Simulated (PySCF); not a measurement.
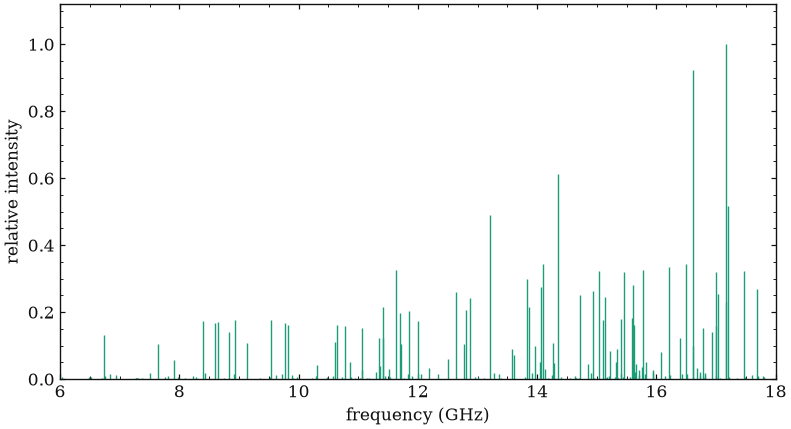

Simulated rotational absorption lines between 6 and 18 GHz at 5 K: rigid rotor with the equilibrium constants and dipole of one optimised conformer (PBE0-D3(BJ)/def2-SVP, PySCF 2.14.0), commonest isotopes; no centrifugal distortion, hyperfine structure, internal rotation or nuclear-spin weights; lines within 1 MHz of each other are summed.

Which molecule gives this spectrum?
A. GePH₄Br, SMILES [PH2][GeH2][Br], singlet
B. C₃H₇FGe, SMILES C=[C]([GeH3])CF, singlet
C. CH₈B₂N₂, SMILES BN(C)BN
D. CH₆BBrClP, SMILES [PH3+][B@H-](Br)CCl

Answer. Option B. Rotational constants A, B, C = 4.185, 2.294, 1.547 GHz, |μa|, |μb|, |μc| = 0.60, 1.64, 0.56 D.

Caveats: coarse grid, loose stop and no frequency check, small forces are noise and the end may be a saddle.

Cost: 4 timed runs behind this (PBE0-D3(BJ)/def2-SVP geometry optimisation; inputs of 7 to 13 atoms) took 23 to 91 s of wall time each, on one thread of Arm Neoverse V1 or Arm Neoverse V2. The hosts were shared, so the times are rough.
